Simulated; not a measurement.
**Run report: CH8OSi, molecular dynamics (part 1 of 3)**

The run: molecular dynamics of CH8OSi. Method and program: RKS CAM-B3LYP/def2-SVP.

It belongs to a series of runs on one base structure; here: dynamics from the highest image of the converged band. Figures and captions count atoms from 1; the log counts them from 0 in places.

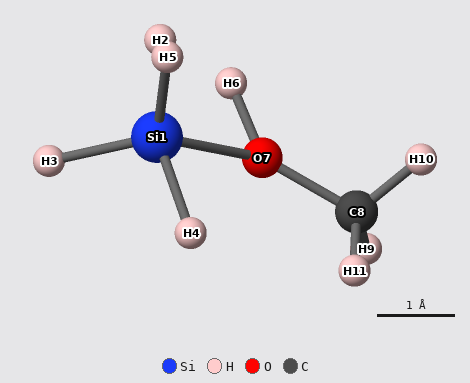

Fig. 1: The input geometry (ball-and-stick view, seen at a tilt; atoms are numbered from 1 in the order of the input). Bond lengths as drawn: C–H 1.10 Å, C–O 1.42 Å, H–O 1.12 Å, H–Si 1.49 to 1.51 Å and O–Si 1.85 Å.

## Input file
```yaml
crystal:
  periodic: [false, false, false]
  atoms:
    - { symbol: Si, position_ang: [-0.716427, 0.6817, -0.985663] }
    - { symbol: H, position_ang: [0.809521, 0.316622, -1.810559] }
    - { symbol: H, position_ang: [-1.479351, 0.135585, -2.141788] }
    - { symbol: H, position_ang: [-1.738878, 0.644596, 0.128407] }
    - { symbol: H, position_ang: [-0.41444, 2.136289, -1.099594] }
    - { symbol: H, position_ang: [1.049686, -0.240393, -0.841574] }
    - { symbol: O, position_ang: [0.375196, -0.412865, 0.039078] }
    - { symbol: C, position_ang: [0.510725, -0.750911, 1.412321] }
    - { symbol: H, position_ang: [0.702168, -1.828386, 1.511331] }
    - { symbol: H, position_ang: [1.333022, -0.1819, 1.870085] }
    - { symbol: H, position_ang: [-0.43132, -0.500436, 1.918058] }
basis:
  gaussian: { orbitals: def2-SVP }
hamiltonian:
  xc: cam_b3lyp
md:
  timestep: 0.5
  n_steps: 200
  ensemble: nve
  temperature: 300.0
  initial_velocities: maxwell_boltzmann
  seed: 6254
```

Hardware: 2 threads of Intel Xeon (Sapphire Rapids), 16 GiB of memory available, shared host.

Launch command:
```bash
dft run input.yaml --threads 2 --pin off --max-ram 3072MiB --backend cpu --events-out ev --progress --plain --runs-dir out
```

## The program's output
```
Engine: dft, x86_64-unknown-linux-gnu
Functional definition: CAM-B3LYP
  parameter alpha = 0.19
  parameter beta = 0.46
  parameter omega = 0.33/bohr
  parameter ac = 0.81
  exchange = (1 - alpha - beta)*b88_x + beta*b88_x_sr(omega) + alpha*exact_x + beta*exact_x_lr(omega)
  correlation = (1 - ac)*vwn5_c + ac*lyp_c
921 factors; integrals over basis functions are off by at most 4.1e-4 eV
334 factors; integrals over basis functions are off by at most 7.7e-7 eV
mean field evaluation 1: about -11081.2674 eV, gradient 3.3e1 eV
mean field evaluation 2: about -11080.3335 eV, gradient 4.1e1 eV
mean field evaluation 4: about -11083.4102 eV, gradient 1.5e0 eV
mean field evaluation 8: about -11083.4235 eV, gradient 8.7e-3 eV
mean field -11083.42350080 eV, -407.3083010400 hartree, gradient 5.1e-5 eV, S^2 0.000000; 0 other end points of the search recorded, 0 dependent functions left out
the calculation of the forces begins
reference -11083.42362872 eV, -407.3083057410 hartree; 18, 18 occupied and 68, 68 virtual orbitals, 921 factors
md step     0: t =     0.00 fs  T =   300.0 K  F+E_penalty+E_count = -11083.42350080 eV  E_kin = 0.349002 eV  conserved = -11083.07449880 eV  (22 SCF iters)
these checks for a lower state are left out or cut short: starts, cluster_reference, orbital_swaps, neighbouring_geometries, increment
921 factors; integrals over basis functions are off by at most 4.0e-4 eV
334 factors; integrals over basis functions are off by at most 7.5e-7 eV
mean field evaluation 16: about -11083.4095 eV, gradient 3.8e-3 eV
mean field -11083.41812816 eV, -407.3081035993 hartree, gradient 4.2e-5 eV, S^2 0.000000; 0 other end points of the search recorded, 0 dependent functions left out
the calculation of the forces begins
reference -11083.41825586 eV, -407.3081082921 hartree; 18, 18 occupied and 68, 68 virtual orbitals, 921 factors
md step     1: t =     0.50 fs  T =   295.4 K  F+E_penalty+E_count = -11083.41812816 eV  E_kin = 0.343707 eV  conserved = -11083.07442154 eV  (25 SCF iters)
[... from here on the SCF iterations and repeated set-up lines of each step are left out, up to the last step ...]
md step     2: t =     1.00 fs  T =   282.9 K  F+E_penalty+E_count = -11083.40329065 eV  E_kin = 0.329116 eV  conserved = -11083.07417470 eV  (25 SCF iters)
md step     3: t =     1.50 fs  T =   265.7 K  F+E_penalty+E_count = -11083.38289926 eV  E_kin = 0.309075 eV  conserved = -11083.07382383 eV  (25 SCF iters)
md step     4: t =     2.00 fs  T =   248.4 K  F+E_penalty+E_count = -11083.36246077 eV  E_kin = 0.288976 eV  conserved = -11083.07348455 eV  (24 SCF iters)
md step     5: t =     2.50 fs  T =   235.6 K  F+E_penalty+E_count = -11083.34730226 eV  E_kin = 0.274031 eV  conserved = -11083.07327140 eV  (24 SCF iters)
md step     6: t =     3.00 fs  T =   230.0 K  F+E_penalty+E_count = -11083.34083727 eV  E_kin = 0.267601 eV  conserved = -11083.07323631 eV  (24 SCF iters)
md step     7: t =     3.50 fs  T =   232.5 K  F+E_penalty+E_count = -11083.34378351 eV  E_kin = 0.270440 eV  conserved = -11083.07334342 eV  (25 SCF iters)
md step     8: t =     4.00 fs  T =   241.7 K  F+E_penalty+E_count = -11083.35469230 eV  E_kin = 0.281189 eV  conserved = -11083.07350313 eV  (25 SCF iters)
md step     9: t =     4.50 fs  T =   255.9 K  F+E_penalty+E_count = -11083.37130648 eV  E_kin = 0.297673 eV  conserved = -11083.07363371 eV  (25 SCF iters)
md step    10: t =     5.00 fs  T =   273.5 K  F+E_penalty+E_count = -11083.39184709 eV  E_kin = 0.318144 eV  conserved = -11083.07370269 eV  (25 SCF iters)
md step    11: t =     5.50 fs  T =   293.9 K  F+E_penalty+E_count = -11083.41559697 eV  E_kin = 0.341871 eV  conserved = -11083.07372622 eV  (25 SCF iters)
md step    12: t =     6.00 fs  T =   317.2 K  F+E_penalty+E_count = -11083.44275670 eV  E_kin = 0.369021 eV  conserved = -11083.07373524 eV  (25 SCF iters)
md step    13: t =     6.50 fs  T =   344.1 K  F+E_penalty+E_count = -11083.47403214 eV  E_kin = 0.400296 eV  conserved = -11083.07373649 eV  (24 SCF iters)
md step    14: t =     7.00 fs  T =   375.5 K  F+E_penalty+E_count = -11083.51052185 eV  E_kin = 0.436831 eV  conserved = -11083.07369084 eV  (24 SCF iters)
md step    15: t =     7.50 fs  T =   413.1 K  F+E_penalty+E_count = -11083.55416376 eV  E_kin = 0.480617 eV  conserved = -11083.07354693 eV  (24 SCF iters)
md step    16: t =     8.00 fs  T =   459.8 K  F+E_penalty+E_count = -11083.60823196 eV  E_kin = 0.534902 eV  conserved = -11083.07333039 eV  (24 SCF iters)
md step    17: t =     8.50 fs  T =   518.7 K  F+E_penalty+E_count = -11083.67664818 eV  E_kin = 0.603440 eV  conserved = -11083.07320853 eV  (24 SCF iters)
md step    18: t =     9.00 fs  T =   591.4 K  F+E_penalty+E_count = -11083.76135819 eV  E_kin = 0.687963 eV  conserved = -11083.07339484 eV  (24 SCF iters)
md step    19: t =     9.50 fs  T =   675.1 K  F+E_penalty+E_count = -11083.85929395 eV  E_kin = 0.785371 eV  conserved = -11083.07392263 eV  (24 SCF iters)
md step    20: t =    10.00 fs  T =   762.9 K  F+E_penalty+E_count = -11083.96210361 eV  E_kin = 0.887554 eV  conserved = -11083.07454976 eV  (24 SCF iters)
md step    21: t =    10.50 fs  T =   846.6 K  F+E_penalty+E_count = -11084.05983812 eV  E_kin = 0.984888 eV  conserved = -11083.07494996 eV  (24 SCF iters)
md step    22: t =    11.00 fs  T =   920.6 K  F+E_penalty+E_count = -11084.14591786 eV  E_kin = 1.070967 eV  conserved = -11083.07495111 eV  (24 SCF iters)
md step    23: t =    11.50 fs  T =   984.5 K  F+E_penalty+E_count = -11084.21988766 eV  E_kin = 1.145288 eV  conserved = -11083.07459922 eV  (24 SCF iters)
md step    24: t =    12.00 fs  T =  1042.5 K  F+E_penalty+E_count = -11084.28684696 eV  E_kin = 1.212765 eV  conserved = -11083.07408192 eV  (24 SCF iters)
md step    25: t =    12.50 fs  T =  1101.1 K  F+E_penalty+E_count = -11084.35457888 eV  E_kin = 1.280944 eV  conserved = -11083.07363477 eV  (24 SCF iters)
md step    26: t =    13.00 fs  T =  1165.9 K  F+E_penalty+E_count = -11084.42984995 eV  E_kin = 1.356382 eV  conserved = -11083.07346812 eV  (24 SCF iters)
md step    27: t =    13.50 fs  T =  1239.0 K  F+E_penalty+E_count = -11084.51511567 eV  E_kin = 1.441418 eV  conserved = -11083.07369730 eV  (24 SCF iters)
md step    28: t =    14.00 fs  T =  1317.3 K  F+E_penalty+E_count = -11084.60676671 eV  E_kin = 1.532486 eV  conserved = -11083.07428041 eV  (24 SCF iters)
md step    29: t =    14.50 fs  T =  1393.3 K  F+E_penalty+E_count = -11084.69589551 eV  E_kin = 1.620909 eV  conserved = -11083.07498637 eV  (24 SCF iters)
md step    30: t =    15.00 fs  T =  1458.3 K  F+E_penalty+E_count = -11084.77197290 eV  E_kin = 1.696527 eV  conserved = -11083.07544617 eV  (24 SCF iters)
md step    31: t =    15.50 fs  T =  1507.0 K  F+E_penalty+E_count = -11084.82849336 eV  E_kin = 1.753155 eV  conserved = -11083.07533835 eV  (24 SCF iters)
md step    32: t =    16.00 fs  T =  1541.2 K  F+E_penalty+E_count = -11084.86758906 eV  E_kin = 1.792896 eV  conserved = -11083.07469324 eV  (24 SCF iters)
md step    33: t =    16.50 fs  T =  1568.9 K  F+E_penalty+E_count = -11084.89920163 eV  E_kin = 1.825180 eV  conserved = -11083.07402133 eV  (24 SCF iters)
md step    34: t =    17.00 fs  T =  1598.4 K  F+E_penalty+E_count = -11084.93340006 eV  E_kin = 1.859503 eV  conserved = -11083.07389722 eV  (24 SCF iters)
md step    35: t =    17.50 fs  T =  1631.3 K  F+E_penalty+E_count = -11084.97211044 eV  E_kin = 1.897782 eV  conserved = -11083.07432889 eV  (24 SCF iters)
md step    36: t =    18.00 fs  T =  1662.6 K  F+E_penalty+E_count = -11085.00896184 eV  E_kin = 1.934163 eV  conserved = -11083.07479904 eV  (24 SCF iters)
md step    37: t =    18.50 fs  T =  1686.3 K  F+E_penalty+E_count = -11085.03666761 eV  E_kin = 1.961767 eV  conserved = -11083.07490096 eV  (24 SCF iters)
md step    38: t =    19.00 fs  T =  1700.8 K  F+E_penalty+E_count = -11085.05324100 eV  E_kin = 1.978592 eV  conserved = -11083.07464860 eV  (24 SCF iters)
md step    39: t =    19.50 fs  T =  1708.8 K  F+E_penalty+E_count = -11085.06218889 eV  E_kin = 1.987892 eV  conserved = -11083.07429668 eV  (24 SCF iters)
md step    40: t =    20.00 fs  T =  1714.7 K  F+E_penalty+E_count = -11085.06883640 eV  E_kin = 1.994751 eV  conserved = -11083.07408499 eV  (24 SCF iters)
md step    41: t =    20.50 fs  T =  1721.3 K  F+E_penalty+E_count = -11085.07657046 eV  E_kin = 2.002439 eV  conserved = -11083.07413131 eV  (24 SCF iters)
md step    42: t =    21.00 fs  T =  1728.1 K  F+E_penalty+E_count = -11085.08485757 eV  E_kin = 2.010425 eV  conserved = -11083.07443222 eV  (24 SCF iters)
md step    43: t =    21.50 fs  T =  1731.5 K  F+E_penalty+E_count = -11085.08923078 eV  E_kin = 2.014347 eV  conserved = -11083.07488357 eV  (24 SCF iters)
md step    44: t =    22.00 fs  T =  1725.8 K  F+E_penalty+E_count = -11085.08300288 eV  E_kin = 2.007723 eV  conserved = -11083.07528013 eV  (24 SCF iters)
md step    45: t =    22.50 fs  T =  1706.5 K  F+E_penalty+E_count = -11085.06054570 eV  E_kin = 1.985190 eV  conserved = -11083.07535530 eV  (24 SCF iters)
md step    46: t =    23.00 fs  T =  1673.2 K  F+E_penalty+E_count = -11085.02145642 eV  E_kin = 1.946558 eV  conserved = -11083.07489804 eV  (24 SCF iters)
md step    47: t =    23.50 fs  T =  1632.8 K  F+E_penalty+E_count = -11084.97351706 eV  E_kin = 1.899513 eV  conserved = -11083.07400434 eV  (24 SCF iters)
md step    48: t =    24.00 fs  T =  1596.7 K  F+E_penalty+E_count = -11084.93077461 eV  E_kin = 1.857552 eV  conserved = -11083.07322223 eV  (25 SCF iters)
md step    49: t =    24.50 fs  T =  1574.8 K  F+E_penalty+E_count = -11084.90516377 eV  E_kin = 1.831987 eV  conserved = -11083.07317672 eV  (25 SCF iters)
md step    50: t =    25.00 fs  T =  1567.5 K  F+E_penalty+E_count = -11084.89744383 eV  E_kin = 1.823549 eV  conserved = -11083.07389469 eV  (25 SCF iters)
md step    51: t =    25.50 fs  T =  1566.3 K  F+E_penalty+E_count = -11084.89685064 eV  E_kin = 1.822101 eV  conserved = -11083.07475005 eV  (25 SCF iters)
md step    52: t =    26.00 fs  T =  1560.2 K  F+E_penalty+E_count = -11084.89016192 eV  E_kin = 1.815023 eV  conserved = -11083.07513882 eV  (24 SCF iters)
md step    53: t =    26.50 fs  T =  1543.7 K  F+E_penalty+E_count = -11084.87084717 eV  E_kin = 1.795904 eV  conserved = -11083.07494326 eV  (24 SCF iters)
md step    54: t =    27.00 fs  T =  1518.8 K  F+E_penalty+E_count = -11084.84132318 eV  E_kin = 1.766908 eV  conserved = -11083.07441468 eV  (24 SCF iters)
md step    55: t =    27.50 fs  T =  1491.9 K  F+E_penalty+E_count = -11084.80943886 eV  E_kin = 1.735559 eV  conserved = -11083.07387950 eV  (25 SCF iters)
md step    56: t =    28.00 fs  T =  1469.8 K  F+E_penalty+E_count = -11084.78344125 eV  E_kin = 1.709868 eV  conserved = -11083.07357370 eV  (25 SCF iters)
md step    57: t =    28.50 fs  T =  1456.6 K  F+E_penalty+E_count = -11084.76814512 eV  E_kin = 1.694537 eV  conserved = -11083.07360826 eV  (24 SCF iters)
md step    58: t =    29.00 fs  T =  1451.9 K  F+E_penalty+E_count = -11084.76307313 eV  E_kin = 1.689098 eV  conserved = -11083.07397559 eV  (23 SCF iters)
md step    59: t =    29.50 fs  T =  1451.1 K  F+E_penalty+E_count = -11084.76261416 eV  E_kin = 1.688074 eV  conserved = -11083.07453972 eV  (25 SCF iters)
md step    60: t =    30.00 fs  T =  1446.9 K  F+E_penalty+E_count = -11084.75829460 eV  E_kin = 1.683262 eV  conserved = -11083.07503246 eV  (25 SCF iters)
md step    61: t =    30.50 fs  T =  1433.7 K  F+E_penalty+E_count = -11084.74301409 eV  E_kin = 1.667873 eV  conserved = -11083.07514149 eV  (24 SCF iters)
md step    62: t =    31.00 fs  T =  1410.6 K  F+E_penalty+E_count = -11084.71569908 eV  E_kin = 1.640953 eV  conserved = -11083.07474627 eV  (25 SCF iters)
md step    63: t =    31.50 fs  T =  1382.7 K  F+E_penalty+E_count = -11084.68275919 eV  E_kin = 1.608604 eV  conserved = -11083.07415527 eV  (24 SCF iters)
md step    64: t =    32.00 fs  T =  1357.6 K  F+E_penalty+E_count = -11084.65325674 eV  E_kin = 1.579337 eV  conserved = -11083.07391950 eV  (25 SCF iters)
md step    65: t =    32.50 fs  T =  1338.1 K  F+E_penalty+E_count = -11084.63091770 eV  E_kin = 1.556706 eV  conserved = -11083.07421145 eV  (25 SCF iters)
md step    66: t =    33.00 fs  T =  1321.3 K  F+E_penalty+E_count = -11084.61169527 eV  E_kin = 1.537103 eV  conserved = -11083.07459258 eV  (25 SCF iters)
md step    67: t =    33.50 fs  T =  1302.7 K  F+E_penalty+E_count = -11084.58998589 eV  E_kin = 1.515427 eV  conserved = -11083.07455894 eV  (25 SCF iters)
md step    68: t =    34.00 fs  T =  1282.5 K  F+E_penalty+E_count = -11084.56608648 eV  E_kin = 1.492041 eV  conserved = -11083.07404516 eV  (25 SCF iters)
md step    69: t =    34.50 fs  T =  1267.1 K  F+E_penalty+E_count = -11084.54748977 eV  E_kin = 1.474123 eV  conserved = -11083.07336655 eV  (25 SCF iters)
md step    70: t =    35.00 fs  T =  1264.9 K  F+E_penalty+E_count = -11084.54440409 eV  E_kin = 1.471513 eV  conserved = -11083.07289136 eV  (25 SCF iters)
md step    71: t =    35.50 fs  T =  1281.9 K  F+E_penalty+E_count = -11084.56412665 eV  E_kin = 1.491296 eV  conserved = -11083.07283054 eV  (25 SCF iters)
md step    72: t =    36.00 fs  T =  1319.0 K  F+E_penalty+E_count = -11084.60762714 eV  E_kin = 1.534428 eV  conserved = -11083.07319873 eV  (25 SCF iters)
md step    73: t =    36.50 fs  T =  1371.3 K  F+E_penalty+E_count = -11084.66913197 eV  E_kin = 1.595259 eV  conserved = -11083.07387288 eV  (25 SCF iters)
md step    74: t =    37.00 fs  T =  1429.8 K  F+E_penalty+E_count = -11084.73802352 eV  E_kin = 1.663383 eV  conserved = -11083.07464092 eV  (24 SCF iters)
md step    75: t =    37.50 fs  T =  1484.6 K  F+E_penalty+E_count = -11084.80228538 eV  E_kin = 1.727059 eV  conserved = -11083.07522621 eV  (24 SCF iters)
md step    76: t =    38.00 fs  T =  1528.0 K  F+E_penalty+E_count = -11084.85297417 eV  E_kin = 1.777634 eV  conserved = -11083.07534009 eV  (24 SCF iters)
md step    77: t =    38.50 fs  T =  1559.1 K  F+E_penalty+E_count = -11084.88861254 eV  E_kin = 1.813746 eV  conserved = -11083.07486666 eV  (23 SCF iters)
md step    78: t =    39.00 fs  T =  1583.8 K  F+E_penalty+E_count = -11084.91658866 eV  E_kin = 1.842483 eV  conserved = -11083.07410542 eV  (24 SCF iters)
md step    79: t =    39.50 fs  T =  1611.4 K  F+E_penalty+E_count = -11084.94829955 eV  E_kin = 1.874612 eV  conserved = -11083.07368742 eV  (25 SCF iters)
md step    80: t =    40.00 fs  T =  1646.9 K  F+E_penalty+E_count = -11084.98982820 eV  E_kin = 1.915853 eV  conserved = -11083.07397541 eV  (25 SCF iters)
md step    81: t =    40.50 fs  T =  1686.6 K  F+E_penalty+E_count = -11085.03671057 eV  E_kin = 1.962050 eV  conserved = -11083.07466059 eV  (25 SCF iters)
md step    82: t =    41.00 fs  T =  1721.9 K  F+E_penalty+E_count = -11085.07830122 eV  E_kin = 2.003138 eV  conserved = -11083.07516365 eV  (25 SCF iters)
md step    83: t =    41.50 fs  T =  1745.9 K  F+E_penalty+E_count = -11085.10629445 eV  E_kin = 2.031071 eV  conserved = -11083.07522321 eV  (24 SCF iters)
md step    84: t =    42.00 fs  T =  1757.0 K  F+E_penalty+E_count = -11085.11900910 eV  E_kin = 2.044045 eV  conserved = -11083.07496381 eV  (24 SCF iters)
md step    85: t =    42.50 fs  T =  1758.1 K  F+E_penalty+E_count = -11085.11990567 eV  E_kin = 2.045273 eV  conserved = -11083.07463290 eV  (25 SCF iters)
md step    86: t =    43.00 fs  T =  1753.1 K  F+E_penalty+E_count = -11085.11390034 eV  E_kin = 2.039496 eV  conserved = -11083.07440461 eV  (25 SCF iters)
md step    87: t =    43.50 fs  T =  1745.1 K  F+E_penalty+E_count = -11085.10453174 eV  E_kin = 2.030190 eV  conserved = -11083.07434136 eV  (25 SCF iters)
md step    88: t =    44.00 fs  T =  1735.0 K  F+E_penalty+E_count = -11085.09279340 eV  E_kin = 2.018360 eV  conserved = -11083.07443333 eV  (24 SCF iters)
```

Time and hardware: the CAM-B3LYP/def2-SVP dynamics run behind this (11 atoms in its input) took 4 min of wall time on 2 threads of Intel Xeon Platinum 8488C (Sapphire Rapids). The machine was shared with other jobs. The program was a development build.
